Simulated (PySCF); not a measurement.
# C₄H₁₂AlN: NMR shifts, electronic excitations and K edges in gas and solvents, part 2 of 2

PySCF 2.14.0. Atoms count from 0. The steps go on from the part before.

## (8) K-edge absorption: BHandHLYP/def2-SVPD+aug-pcX-1+pcseg-1

What the job is given:

```
{"job": {"kind": "xas", "xc": "BHandHLYP", "basis": {"default": "aug-pcX-1", "H": "pcseg-1", "Al": "def2-SVPD"}}, "charge": 0, "multiplicity": 1}
C      1.696253     0.618909    -1.285089
C      1.572933     0.562408     0.206955
C      0.922766    -0.385212     0.919329
C      0.081568    -1.494290     0.426253
Al    -1.854280    -0.913544     0.440697
N     -1.569506     0.993738    -0.248635
H      2.752947     0.563375    -1.597793
H      1.310594     1.566822    -1.702813
H      1.166291    -0.207762    -1.780679
H      2.119933     1.331071     0.765263
H      0.966956    -0.278656     2.011549
H      0.350990    -1.820721    -0.591573
H      0.158289    -2.370170     1.091224
H     -2.464166    -0.607185     1.895746
H     -2.809366    -1.562500    -0.675008
H     -2.200170     1.676050     0.171374
H     -0.603257     1.225163     0.037943
H     -1.628400     1.093450    -1.262041
```

Level: core-valence-separated TDA BHandHLYP/aug-pcX-1 H:pcseg-1 Al:def2-SVPD, K edges, non-relativistic, gas phase.

Standard output:

```text
coarse grid: 14472 points
cycle   1  E = -456.4894523568  dE =  2.955e-01  |g| = 3.859e-01  |ddm| = 4.799e+00
cycle   2  E = -456.5174769722  dE = -2.802e-02  |g| = 2.616e-01  |ddm| = 1.028e+00
cycle   3  E = -456.5343500340  dE = -1.687e-02  |g| = 6.307e-02  |ddm| = 4.414e-01
cycle   4  E = -456.5352940892  dE = -9.441e-04  |g| = 2.327e-02  |ddm| = 1.009e-01
cycle   5  E = -456.5354147141  dE = -1.206e-04  |g| = 6.486e-03  |ddm| = 3.224e-02
cycle   6  E = -456.5354258809  dE = -1.117e-05  |g| = 1.085e-03  |ddm| = 9.367e-03
cycle   7  E = -456.5354262318  dE = -3.508e-07  |g| = 2.488e-04  |ddm| = 2.236e-03
final grid: 132184 points
cycle   8  E = -456.5921998470  dE = -6.372e-05  |g| = 3.240e-03  |ddm| = 6.047e-02
cycle   9  E = -456.5922004310  dE = -5.839e-07  |g| = 2.738e-03  |ddm| = 9.081e-03
cycle  10  E = -456.5922021117  dE = -1.681e-06  |g| = 2.348e-04  |ddm| = 3.012e-03
cycle  11  E = -456.5922021253  dE = -1.358e-08  |g| = 9.293e-05  |ddm| = 6.563e-04
cycle  12  E = -456.5922021274  dE = -2.038e-09  |g| = 2.239e-05  |ddm| = 1.409e-04
cycle  13  E = -456.5922021275  dE = -1.567e-10  |g| = 9.748e-06  |ddm| = 5.516e-05
converged SCF energy = -456.5922021275

C K edge
   eV          f      from atoms
  282.899   0.06454   C2
  283.110   0.05656   C1
  284.633   0.00396   C3
  284.822   0.00777   C3
  284.945   0.00565   C3
  285.197   0.00860   C0
  285.252   0.01150   C1
  285.375   0.01626   C3
  285.810   0.01400   C2
  285.885   0.01378   C0
  285.954   0.00583   C1
  286.039   0.01557   C3
  286.100   0.01989   C0
  286.166   0.00292   C3
  286.309   0.00628   C2
  286.334   0.01350   C0
  286.349   0.00557   C3
  286.397   0.00187   C3
  286.423   0.00170   C1
  286.604   0.00303   C3

N K edge
   eV          f      from atoms
  400.228   0.01172   N5
  401.249   0.03966   N5
  402.074   0.03191   N5
  403.041   0.01233   N5
  403.178   0.00098   N5
  403.364   0.00498   N5
  403.620   0.00136   N5
  403.699   0.00213   N5
```

Run time: 27 s. Hardware: 1 thread, shared host.

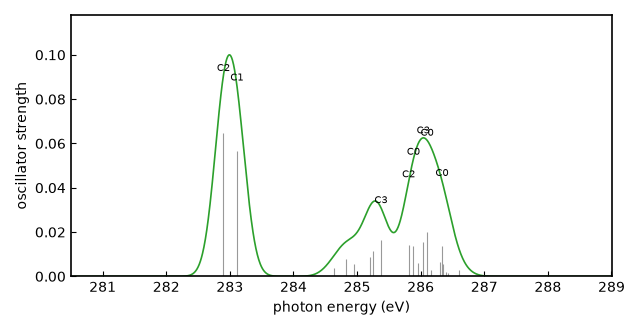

The C K edge. Lines are broadened to a width of 0.40 eV (Gaussian).

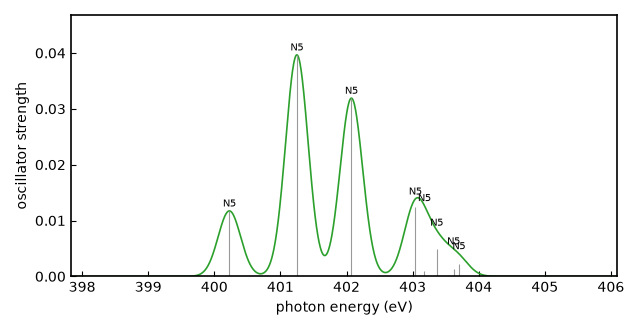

The N K edge. Lines are broadened to a width of 0.40 eV (Gaussian).

## (9) Run by run: NMR shifts

Shifts (ppm) of some atoms, chosen among heavy atoms and hydrogens apart, means over like atoms, with basis size and wall time:

```csv
run,C2,C1,C3,H13,H15,Al4,N5,functions,time
PBE0/pcSseg-1 in acetonitrile,146.4,122.1,15.6,3.34,2.64,42.7,22.9,169,25 s
PBE0/pcSseg-1 in chloroform,147.3,120.2,15.8,3.48,2.52,45.7,22.3,169,21 s
```

The continuum's effect on the ground state:

```csv
solvent,ε,polarisation energy (Eh),μ (D)
chloroform,4.71,-0.0141,5.31
acetonitrile,35.69,-0.0203,5.72
```

## (10) Run by run: electronic excitations

Excitations and ground-state properties, with basis size and wall time:

```csv
run,lowest singlet (eV),brightest (eV),f,gap (eV),α (Å³),μ (D),functions,time
wB97X-D/def2-SVPD,5.68,6.00,0.318,9.32,13.80,4.24,220,41 s
wB97X-D/def2-SVPD in acetonitrile,5.92,5.92,0.384,9.68,19.20,5.78,220,35 s
wB97X-D/def2-SVPD in chloroform,5.89,5.89,0.361,9.62,17.39,5.30,220,35 s
```

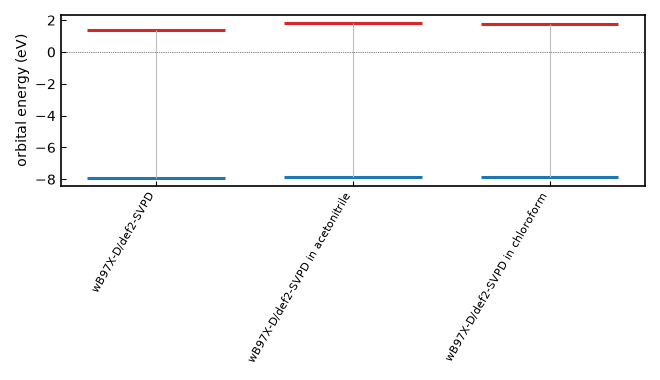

HOMO (blue) and LUMO (red) run by run.

The continuum's effect on the ground state:

```csv
solvent,ε,polarisation energy (Eh),μ (D)
chloroform,4.71,-0.0143,5.30
acetonitrile,35.69,-0.0209,5.78
```

## (11) Summary of results

This closing draws on all 2 parts.

| quantity | value |
| --- | --- |
| point group | C1 |
| rotational constants (main isotopes) | 3.88, 1.75, 1.43 GHz |
| 13C shifts against TMS (PBE0/pcSseg-1, acetonitrile) | 146.4, 122.1, 15.6, 15.0 ppm |
| 1H shifts against TMS (PBE0/pcSseg-1, acetonitrile, means over atoms taken as alike) | 6.01, 5.31, 3.34, 2.64, 1.68, 1.35 ppm |
| 27Al shifts against AlH4- (PBE0/pcSseg-1, acetonitrile) | 42.7 ppm |
| 15N shifts against NH3 (PBE0/pcSseg-1, acetonitrile) | 22.9 ppm |
| lowest singlet (wB97X-D/def2-SVPD) | 5.68 eV (218 nm), f = 0.018 |
| brightest single state of those computed | state 2, 6.00 eV, f = 0.318 |
| C K edge | first line 282.90 eV, strongest 282.90 eV (f = 0.065) |
| N K edge | first line 400.23 eV, strongest 401.25 eV (f = 0.040) |
| range of the shift of Al4 | 42.7 to 45.7 ppm |
| range of the lowest singlet | 5.68 to 5.92 eV |

**Reading.** The optimisation took 18 steps and gained 0.152 eV; among the close pairs (by a distance rule), Al4–H13 changed most, from 1.559 to 1.607 Å. No frequency check was run at this level, so the end point may be a saddle. At PBE0/pcSseg-1: The widest tensor belongs to C2: span 236 ppm, with a paramagnetic part of -218 ppm. The lowest singlet, at 5.68 eV, is HOMO→LUMO 0.87 and is weak; of the 6 states computed, the strongest absorption comes from state 2 at 6.00 eV. At the C edge the strongest single line lifts a 1s electron of C2 into several orbitals, led by LUMO+4 (weight 0.42), and it is the first line. At the N edge the strongest single line lifts a 1s electron of N5 into several orbitals, led by LUMO+9 (weight 0.18), 1.0 eV above the first line. Absolute edge energies from this method are off by several eV; spacings are better. Across the 2 runs the shift of Al4 moves most, between 42.7 (PBE0/pcSseg-1 in acetonitrile) and 45.7 ppm (PBE0/pcSseg-1 in chloroform). Part of that comes from the computed reference. The continuum holds electrostatics alone: no hydrogen bonds to the solvent, and the gas-phase geometry is kept. The lowest singlet runs from 5.68 eV (wB97X-D/def2-SVPD) to 5.92 eV (wB97X-D/def2-SVPD in acetonitrile), while the orbital gap spans 9.32 to 9.68 eV. The lowest state need not be the same one in every run.
